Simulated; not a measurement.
# Geometry relaxation, with input and output: LiTi2

The run: geometry relaxation of LiTi2 (Im-3m, 9 atoms in the cell). Method and program: DFT PBE, scalar-relativistic, plane waves, PAW, no spin polarisation.

The structure was made by a generator, so it may or may not be a known phase. Figures and captions count atoms from 1; the log counts them from 0 in places.

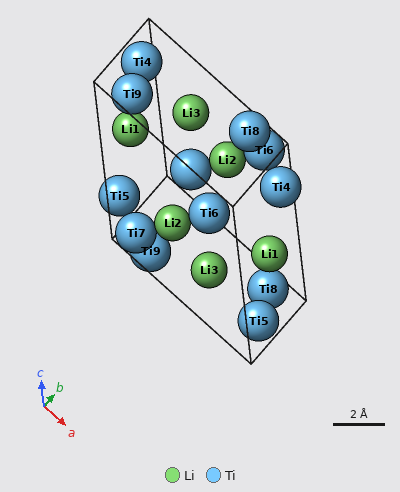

Figure 1. The starting structure (spheres-only view of the cell of the calculation, seen slightly off an axis; atoms are numbered from 1 in the order of the input). An atom can appear more than once, as a periodic image.

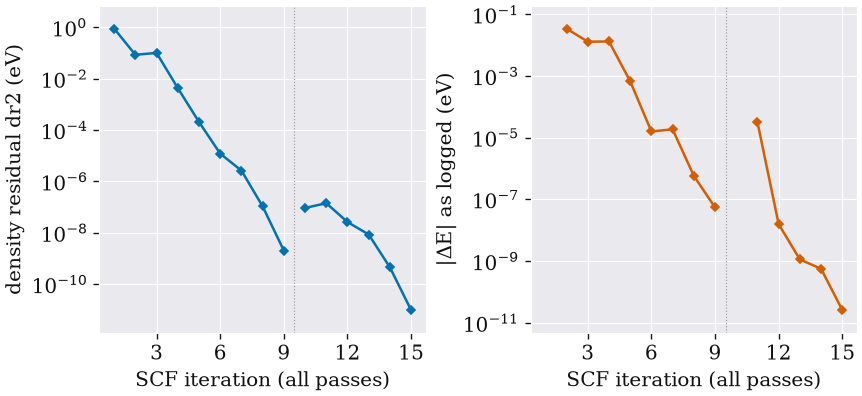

Figure 2. Convergence of the self-consistent field: density residual dr2 and size of the energy change against the SCF iteration. The dotted lines part the SCF passes of the relaxation: geometry steps, rejected trials and re-solves on a re-selected basis. The passes take 9 and 6 iterations.

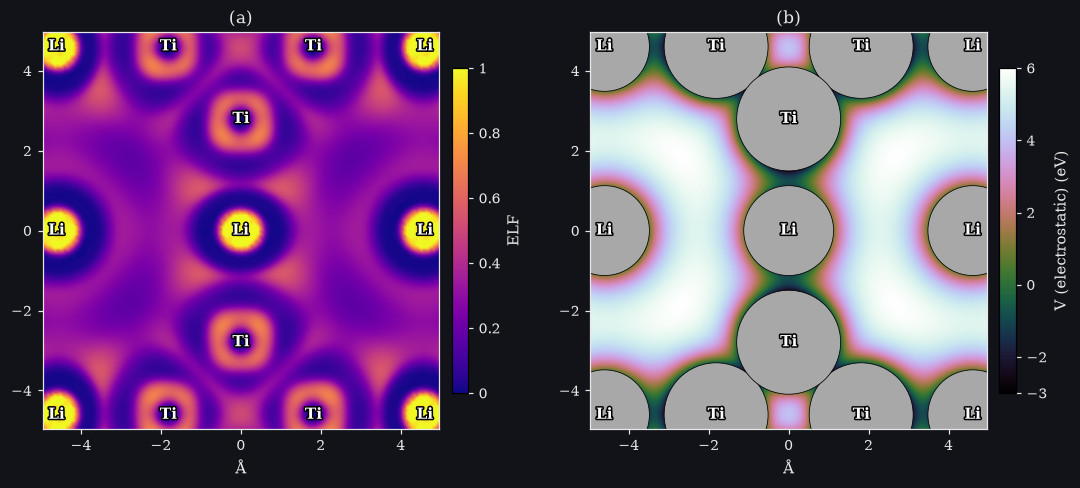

Figure 3. (a) ELF; (b) electrostatic potential (local pseudopotential plus Hartree) felt by an electron on the (010) plane of the conventional cell. Grey discs, where drawn, cover atomic cores. Atoms in the plane: Li and Ti. Ti–Ti (2.57 Å): the ELF is about 0.30 at the midpoint; no localised pair between them. Li–Ti (2.79 Å): the ELF is about 0.15 at the midpoint; no localised pair between them. The strong features right at Li and Ti lie inside the PAW spheres (semicore, d or f shells) and say nothing about bonding. Outside the cores the potential energy rises away from the atoms and is highest about 2.7 Å from the nearest atoms; outside the discs it spans about 8 eV, and its zero is arbitrary. Core electrons are frozen (PAW), so the fields are smoothed inside the atomic spheres.

The input and output of the run follow.

### The input
```yaml
crystal:
  lattice:
    - [-4.6077684137, 4.6077684137, 4.6077684137]
    - [4.6077684137, -4.6077684137, 4.6077684137]
    - [4.6077684137, 4.6077684137, -4.6077684137]
  atoms:
    - { symbol: Li, position: [0.0, 0.5, 0.5] }
    - { symbol: Li, position: [0.5, 0.0, 0.5] }
    - { symbol: Li, position: [0.5, 0.5, 0.0] }
    - { symbol: Ti, position: [0.0, 0.8030778625, 0.8030778625] }
    - { symbol: Ti, position: [0.0, 0.1969221375, 0.1969221375] }
    - { symbol: Ti, position: [0.8030778625, 0.0, 0.8030778625] }
    - { symbol: Ti, position: [0.1969221375, 0.0, 0.1969221375] }
    - { symbol: Ti, position: [0.8030778625, 0.8030778625, 0.0] }
    - { symbol: Ti, position: [0.1969221375, 0.1969221375, 0.0] }
basis:
  ecutwfc: 420
kpoints:
  mp_grid: { grid: [6, 6, 6] }
hamiltonian:
  xc: pbe
scf:
  occupations: { method: gaussian, width: 0.1 }
output:
  forces: true
  stress: true
  eigenvalues: true
  write_density: true
  write_potential: true
  elf: true
  volumetric_format: npy
relax:
  adjacent_minimum: "off"
  f_tol: 0.01
  max_steps: 80
  cell: { stress_tol: 0.05 }
```

Command:
```bash
dft run input.yaml --threads 1 --pin off --max-ram 2560MiB --backend cpu --events-out ev --progress --plain --runs-dir out
```

### Log
```
Engine: dft, x86_64-unknown-linux-gnu
Pseudopotentials: kind: paw
Pseudopotential: Li, paw, valence charge 3, recommended cutoff 420 eV (normal), Li.paw
Pseudopotential: Ti, paw, valence charge 12, recommended cutoff 420 eV (normal), Ti.paw
Functional definition: PBE
  parameter kappa = 0.804
  parameter beta = 0.06672455060314922
  exchange = pbe_x(kappa = kappa, mu = beta*pi^2/3)
  correlation = pbe_c(beta = beta)
Crystal: 9 atoms, lattice volume = 391.320 Å³
Basis set: ecut = 420 eV, 7707 PW (Γ), exchange–correlation on 108×108×108 points (8 copies of the dense FFT grid, shifted against one another)
Bands: 50, of which v1, the nominal top of the filled ones, is band 41 counted from 1 (40 counted from 0)
Symmetry: 48 space group operations
Space group: Im-3m (ITA 229), of the structure as read, at distance tolerance 7.3e-5 Å
k-points: 16 of 216
Non-local potential: Li, projectors of the file, l = 0: 3, l = 1: 2, l = 2: 1
Non-local potential: Ti, projectors of the file, l = 0: 3, l = 1: 2, l = 2: 3, l = 3: 1
PAW form: soft (Blöchl's): semilocal exchange-correlation on the pseudo side does not see the compensation charge
PAW one-centre angular grid: Li, 110 points (default); XC on 64 Gauss nodes
PAW one-centre angular grid: Ti, 590 points (default); XC on 64 Gauss nodes
Initial density: superposition of atomic densities (neutral atoms: chi_scale 0, normalization atom), corrected by the library's trained network
Initial wavefunctions: pseudopotential atomic-orbital guess
Functional: x = pbe(κ = 0.804, μ = 0.2195149727645171), c = pbe(β = 0.06672455060314922)
SCF iter   1: F=—  HF=-15596.431510 eV  |F-HF|=—  |Δ(HF+E_count)|=         —  Δρ=9.54e-3  dr2=8.83e-1  ethr=1.77e-3  ⟨swp⟩=8.9  Hψ=3525  notcnv=0
preconditioner: auto → LDOS  [metal: Δε(μ)=0.013 eV  Ē_g=1.602 eV  σ=0.100 eV  W_gap=0.07  n_scr=54 (ndim 8)  ℏωp=9.8 eV  f_vac=0.157  D(μ)=11.46/eV (n_scr^D=78)  β→1.0]
SCF iter   2: F=—  HF=-15596.397279 eV  |F-HF|=—  |Δ(HF+E_count)|=   3.42e-2  Δρ=3.24e-3  dr2=8.45e-2  ethr=1.09e-3  ⟨swp⟩=2.4  Hψ=1233  notcnv=0  defer=3
SCF iter   3: F=—  HF=-15596.410218 eV  |F-HF|=—  |Δ(HF+E_count)|=   1.29e-2  Δρ=2.88e-3  dr2=9.99e-2  ethr=1.04e-4  ⟨swp⟩=2.1  Hψ=1451  notcnv=0  defer=3
SCF iter   4: F=—  HF=-15596.397102 eV  |F-HF|=—  |Δ(HF+E_count)|=   1.31e-2  Δρ=8.05e-4  dr2=4.24e-3  ethr=1.04e-4  ⟨swp⟩=2.1  Hψ=1242  notcnv=0  defer=3
SCF iter   5: F=—  HF=-15596.396431 eV  |F-HF|=—  |Δ(HF+E_count)|=   6.71e-4  Δρ=2.30e-4  dr2=2.04e-4  ethr=5.23e-6  ⟨swp⟩=2.1  Hψ=1307  notcnv=0  defer=3
SCF iter   6: F=—  HF=-15596.396447 eV  |F-HF|=—  |Δ(HF+E_count)|=   1.58e-5  Δρ=5.55e-5  dr2=1.19e-5  ethr=2.52e-7  ⟨swp⟩=3.0  Hψ=1637  notcnv=0  defer=3
SCF iter   7: F=—  HF=-15596.396428 eV  |F-HF|=—  |Δ(HF+E_count)|=   1.86e-5  Δρ=2.11e-5  dr2=2.61e-6  ethr=1.47e-8  ⟨swp⟩=3.1  Hψ=1638  notcnv=0  defer=3
SCF iter   8: F=—  HF=-15596.396429 eV  |F-HF|=—  |Δ(HF+E_count)|=   5.76e-7  Δρ=5.21e-6  dr2=1.05e-7  ethr=3.22e-9  ⟨swp⟩=3.0  Hψ=1572  notcnv=0  defer=3
SCF iter   9: F=-15596.396429 eV  HF=-15596.396429 eV  |F-HF|=4.78e-9  |Δ(HF+E_count)|=   5.44e-8  Δρ=7.04e-7  dr2=1.99e-9  ethr=1.23e-10  ⟨swp⟩=15.6  Hψ=5455  notcnv=0
SCF 1 converged in 9 iterations: F = -15596.396429 eV  dr2 = 1.99e-9
  greatest PAW one-centre occupation: 1.000 electrons in one spin orbital (limit 2), on the Li atom at site 2 (counted from 0), in its partial waves of l = 0
relax step   1: F+E_penalty+E_count = -15596.39642864 eV  Δ(F+E_penalty+E_count) = +0.000e0 eV  max|allowed force component| = 9.246e-3 eV/Å  Δτ_max = 0.0000 Å  P = +0.037 GPa  Ω = 391.320 Å³  (9 SCF iters, dr2 threshold 1.00e-7 eV, accepted)
Initial density: handed on by an earlier stage of this run
Initial wavefunctions: pseudopotential atomic-orbital guess (no wavefunctions were taken with the density)
iter 1 solved again at ethr=1.26e-6 eV; its pass at ethr=3.10e-3 eV (dr2=1.02e-3 eV) is discarded
SCF iter   1: F=—  HF=-15596.396461 eV  |F-HF|=—  |Δ(HF+E_count)|=         —  Δρ=2.94e-6  dr2=9.14e-8  ethr=1.26e-6  ⟨swp⟩=4.9  Hψ=5535  notcnv=0
eigensolver tolerance schedule: the retry pair's looser diagonalisation over-reported the residual by 11203.80 of it (diagonalisation noise at an unbounded share of the residual, at the tolerance the schedule requests for it); recorded, not acted on — ethr = c·dr2/N_el stays at c = 1.0e-1
preconditioner: auto → LDOS  [metal: Δε(μ)=0.009 eV  Ē_g=1.614 eV  σ=0.100 eV  W_gap=0.05  n_scr=54 (ndim 8)  ℏωp=9.8 eV  f_vac=0.019  D(μ)=10.36/eV (n_scr^D=78)  β→1.0]
SCF iter   2: F=—  HF=-15596.396429 eV  |F-HF|=—  |Δ(HF+E_count)|=   3.18e-5  Δρ=4.12e-6  dr2=1.40e-7  ethr=1.13e-10  ⟨swp⟩=4.7  Hψ=1848  notcnv=0
SCF iter   3: F=—  HF=-15596.396429 eV  |F-HF|=—  |Δ(HF+E_count)|=   1.56e-8  Δρ=1.56e-6  dr2=2.59e-8  ethr=1.13e-10  ⟨swp⟩=1.8  Hψ=844  notcnv=0
SCF iter   4: F=—  HF=-15596.396429 eV  |F-HF|=—  |Δ(HF+E_count)|=   1.12e-9  Δρ=8.85e-7  dr2=8.45e-9  ethr=3.20e-11  ⟨swp⟩=1.6  Hψ=815  notcnv=0
SCF iter   5: F=—  HF=-15596.396429 eV  |F-HF|=—  |Δ(HF+E_count)|=  5.60e-10  Δρ=2.53e-7  dr2=4.44e-10  ethr=1.04e-11  ⟨swp⟩=2.0  Hψ=946  notcnv=0
SCF iter   6: F=-15596.396429 eV  HF=-15596.396429 eV  |F-HF|=7.28e-12  |Δ(HF+E_count)|=  2.55e-11  Δρ=5.05e-8  dr2=9.57e-12  ethr=1.00e-12  ⟨swp⟩=6.9  Hψ=4153  notcnv=0
SCF 2 converged in 6 iterations: F = -15596.396429 eV  dr2 = 9.57e-12
relax step   2: F+E_penalty+E_count = -15596.39642864 eV  Δ(F+E_penalty+E_count) = -1.208e-9 eV  max|allowed force component| = 9.259e-3 eV/Å  Δτ_max = 0.0000 Å  P = +0.037 GPa  Ω = 391.320 Å³  stress off target by 3.69e-2 GPa  SCF on the basis re-selected at this cell (its energy is not comparable with the rows above)  (6 SCF iters)
basis re-selected at this cell: Δ(F+E_penalty+E_count) = -1.208e-9 eV, ΔP = -0.000 GPa vs the last step (what re-selecting the basis moved, of the pressure what is left beyond the Pulay correction that the steps carried, after the strain that the cell walked since its last selection, with what the two solves' SCF thresholds leave and, on support functions, any second-order correction that the steps lacked; it is no measure of the basis error at this ecutwfc). This SCF's stress stands 3.69e-2 GPa from its target on what of the cell is left free (relax.cell.stress_tol is 5.00e-2 GPa) and its largest allowed force component is 9.26e-3 eV/Å (relax.f_tol is 1.00e-2 eV/Å): within both
SCF converged after 6 iterations
Free energy (F): -15596.396429 eV
Harris-Foulkes:  -15596.396429 eV  (|F-HF|=7.28e-12)
Internal energy: -15596.344649 eV  (E = F + TS)
E sigma→0 (E₀):  -15596.370539 eV
Entropy (-TS):   -0.051779 eV (-5.753 meV/atom)
Fermi energy:    1.939028 eV
--- Per-component energies (eV) ---
  E_band       = -2027.629559
  E_kinetic    = 1696.752638
  E_local      = -13501.897778  (includes V_loc(G=0)·N_el)
  E_nonlocal   = -33.098846
  E_hartree    = 5820.420570
  E_xc         = -601.104541
  E_vxc        = -751.750536  (∫ρ·V_xc dr)
  E_paw        = -6357.733469  (= ΣΔE_a)
  E_vpaw       = -1078.476809  (= ΣTr[D̂ρ^β])
  E_aug_tail   = 0.000847  (compensation charges beyond the density's cutoff)
  E_ewald      = -2619.684070
  E_smearing   = -0.051779  (= −TS)
  E_closure    = -0.000000  (closes the sum)
  Σ components = -15596.396429   (vs F -15596.396429, Δ=0.00e0)
--- Forces (eV/Å), atoms counted from 1 ---
  atom   1  Li    -0.00000000    -0.00000000     0.00000000
  atom   2  Li     0.00000000    -0.00000000     0.00000000
  atom   3  Li     0.00000000     0.00000000     0.00000000
  atom   4  Ti     0.00925877    -0.00000000     0.00000000
  atom   5  Ti    -0.00925877     0.00000000    -0.00000000
  atom   6  Ti     0.00000000     0.00925877    -0.00000000
  atom   7  Ti    -0.00000000    -0.00925877    -0.00000000
  atom   8  Ti     0.00000000     0.00000000     0.00925877
  atom   9  Ti     0.00000000    -0.00000000    -0.00925877
  max |Σ_I F_I| component: 8.10e-18 eV/Å
--- Stress (GPa, compression-positive) ---
        0.036864       0.000000       0.000000
       -0.000000       0.036864       0.000000
        0.000000      -0.000000       0.036864
  P = ⅓ Tr σ = 0.0369 GPa (0.369 kbar)
--- Band table (eV; the first three rows and the last of 16) ---
  k-point 0: bands = ["-54.8686", "-54.7051", "-54.7051", "-54.7051", "-54.6246", "-54.6246", "-46.1483", "-46.1483", "-46.1483", "-31.6126", "-31.3765", "-31.3765", "-31.3765", "-31.3138", "-31.3138", "-31.3138", "-30.9644", "-30.9644", "-30.9644", "-30.7511", "-30.7511", "-30.7395", "-30.7395", "-30.7395", "-30.7381", "-30.7381", "-30.7381", "-1.5536", "-0.0082", "0.6005", "0.6005", "0.6005", "1.0874", "1.1712", "1.1712", "1.1712", "1.5841", "1.5841", "2.0879", "2.1123", "2.1123", "2.4436", "2.4436", "2.4436", "2.4455", "2.4455", "2.4455", "2.4627", "2.4627", "2.4627"]
  k-point 1: bands = ["-54.8686", "-54.7051", "-54.7051", "-54.7051", "-54.6246", "-54.6246", "-46.1483", "-46.1483", "-46.1483", "-31.6126", "-31.3765", "-31.3764", "-31.3764", "-31.3138", "-31.3138", "-31.3138", "-30.9644", "-30.9644", "-30.9644", "-30.7512", "-30.7511", "-30.7395", "-30.7395", "-30.7395", "-30.7381", "-30.7381", "-30.7381", "-1.4988", "-0.0114", "0.5180", "0.5848", "0.5880", "1.0626", "1.1603", "1.1627", "1.1719", "1.4752", "1.5539", "1.8179", "1.9860", "2.1146", "2.1886", "2.2807", "2.2955", "2.4492", "2.5087", "2.5091", "2.5163", "2.5693", "2.6503"]
  k-point 2: bands = ["-54.8686", "-54.7051", "-54.7051", "-54.7051", "-54.6246", "-54.6246", "-46.1483", "-46.1483", "-46.1483", "-31.6127", "-31.3765", "-31.3764", "-31.3764", "-31.3138", "-31.3138", "-31.3138", "-30.9644", "-30.9644", "-30.9644", "-30.7513", "-30.7512", "-30.7395", "-30.7395", "-30.7395", "-30.7381", "-30.7380", "-30.7380", "-1.3701", "-0.0115", "0.2936", "0.5508", "0.5593", "1.0252", "1.1133", "1.1447", "1.1709", "1.3205", "1.5136", "1.5579", "1.9346", "2.0246", "2.1823", "2.1975", "2.3102", "2.4601", "2.5093", "2.5114", "2.5254", "2.6282", "2.6822"]
  k-point 15: bands = ["-54.8686", "-54.7051", "-54.7051", "-54.7051", "-54.6246", "-54.6246", "-46.1483", "-46.1483", "-46.1483", "-31.6126", "-31.3765", "-31.3765", "-31.3765", "-31.3138", "-31.3138", "-31.3138", "-30.9644", "-30.9644", "-30.9644", "-30.7511", "-30.7511", "-30.7395", "-30.7395", "-30.7395", "-30.7381", "-30.7381", "-30.7381", "-1.1628", "0.3165", "0.4734", "0.4734", "0.4734", "0.7805", "0.7805", "0.9426", "1.1635", "1.1635", "1.1635", "1.4807", "1.4807", "1.4807", "2.0396", "2.0396", "2.4989", "2.4989", "2.4989", "2.6998", "2.6998", "2.6998", "3.0331"]
--- Relaxed structure (1 steps of the walk, 1 accepted, 1 SCFs on fresh bases) ---
  F+E_penalty+E_count = -15596.39642864 eV   max|allowed force component| = 9.259e-3 eV/Å   (the final SCF, on the basis selected at the relaxed cell)
  cell:  # Å, volume = 391.3199 Å³
    - [-4.6077684137, 4.6077684137, 4.6077684137]
    - [4.6077684137, -4.6077684137, 4.6077684137]
    - [4.6077684137, 4.6077684137, -4.6077684137]
  atoms:
    - { symbol: Li, position: [0.0, 0.5, 0.5] }
    - { symbol: Li, position: [0.5, 0.0, 0.5] }
    - { symbol: Li, position: [0.5, 0.5, 0.0] }
    - { symbol: Ti, position: [0.0, 0.8030778625, 0.8030778625] }
    - { symbol: Ti, position: [0.0, 0.1969221375, 0.1969221375] }
    - { symbol: Ti, position: [0.8030778625, 0.0, 0.8030778625] }
    - { symbol: Ti, position: [0.1969221375, 0.0, 0.1969221375] }
    - { symbol: Ti, position: [0.8030778625, 0.8030778625, 0.0] }
    - { symbol: Ti, position: [0.1969221375, 0.1969221375, 0.0] }
```

### Trajectory as extended XYZ (Å, eV, eV/Å), 2 frames, from step=1 to step=2
```
9
Lattice="-4.6078 4.6078 4.6078 4.6078 -4.6078 4.6078 4.6078 4.6078 -4.6078" Properties=species:S:1:pos:R:3:forces:R:3 step=1 energy=-15596.39643 pressure_GPa=0.04
Li    4.6078    0.0000    0.0000    0.0000   0.0000   0.0000
Li    0.0000    4.6078    0.0000    0.0000   0.0000   0.0000
Li    0.0000    0.0000    4.6078    0.0000   0.0000   0.0000
Ti    7.4008    0.0000    0.0000    0.0092   0.0000   0.0000
Ti    1.8147    0.0000    0.0000   -0.0092   0.0000   0.0000
Ti    0.0000    7.4008    0.0000    0.0000   0.0092   0.0000
Ti    0.0000    1.8147    0.0000    0.0000  -0.0092   0.0000
Ti    0.0000    0.0000    7.4008    0.0000   0.0000   0.0092
Ti    0.0000    0.0000    1.8147    0.0000   0.0000  -0.0092
9
Lattice="-4.6078 4.6078 4.6078 4.6078 -4.6078 4.6078 4.6078 4.6078 -4.6078" Properties=species:S:1:pos:R:3:forces:R:3 step=2 energy=-15596.39643 pressure_GPa=0.04
Li    4.6078    0.0000    0.0000    0.0000   0.0000   0.0000
Li    0.0000    4.6078    0.0000    0.0000   0.0000   0.0000
Li    0.0000    0.0000    4.6078    0.0000   0.0000   0.0000
Ti    7.4008    0.0000    0.0000    0.0093   0.0000   0.0000
Ti    1.8147    0.0000    0.0000   -0.0093   0.0000   0.0000
Ti    0.0000    7.4008    0.0000    0.0000   0.0093   0.0000
Ti    0.0000    1.8147    0.0000    0.0000  -0.0093   0.0000
Ti    0.0000    0.0000    7.4008    0.0000   0.0000   0.0093
Ti    0.0000    0.0000    1.8147    0.0000   0.0000  -0.0093
```

### Results in brief

- outcome: converged
- space group (tolerance 0.01 Å): Im-3m (229)
- electrons treated: 81
- free energy: −15596.3964 eV
- Fermi energy: 1.939 eV
- gap on the k-point mesh: none (metallic)
- pressure: 0.04 GPa
- final volume: 391.32 Å³
- largest force (length of the vector) at the end: 0.009 eV/Å
- final cell: a = 7.981 Å, b = 7.981 Å, c = 7.981 Å, α = 109.47°, β = 109.47°, γ = 109.47°
- hardware: 1 thread of AMD EPYC (Zen 5), 16 GiB of memory available, shared host
- wall time: 15 s
- peak memory: 0.74 GiB
